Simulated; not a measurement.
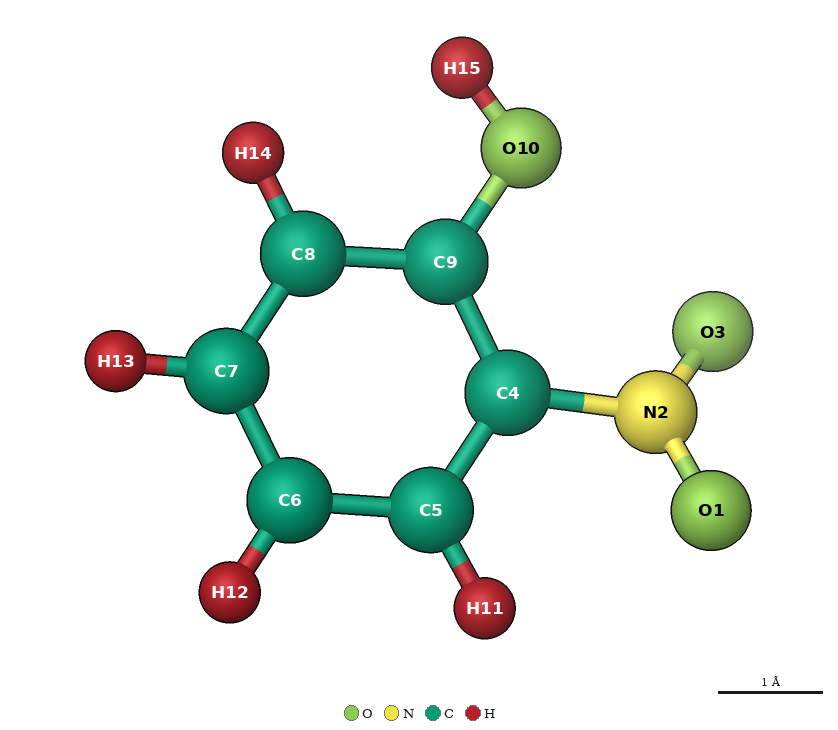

Simulated data, not a measurement (program: the program).

Atoms carry their numbers in the input. The species has charge +1 and is a spin doublet. Geometry: the geometry of the neutral molecule.

Give these bond angles: O1–N2–C4, N2–C4–C9, O3–N2–C4, C4–C5–H11, C4–C9–C8, C5–C6–C7, C5–C6–H12, C6–C7–C8, C6–C7–H13, C7–C6–H12, C7–C8–H14, C9–O10–H15.

```json
{"angle": "O1–N2–C4", "degrees": "116.9"}
{"angle": "N2–C4–C9", "degrees": "121.8"}
{"angle": "O3–N2–C4", "degrees": "118.0"}
{"angle": "C4–C5–H11", "degrees": "117.8"}
{"angle": "C4–C9–C8", "degrees": "117.6"}
{"angle": "C5–C6–C7", "degrees": "119.0"}
{"angle": "C5–C6–H12", "degrees": "120.2"}
{"angle": "C6–C7–C8", "degrees": "120.5"}
{"angle": "C6–C7–H13", "degrees": "120.2"}
{"angle": "C7–C6–H12", "degrees": "120.7"}
{"angle": "C7–C8–H14", "degrees": "120.1"}
{"angle": "C9–O10–H15", "degrees": "108.9"}
```

The PBE-D4/def2-TZVPP run behind this (15 atoms in its input) took 27 s (wall time) on one NVIDIA H100 GPU, with 2 threads of AMD EPYC 7R13. The host and GPU were shared, and the program was a development build.
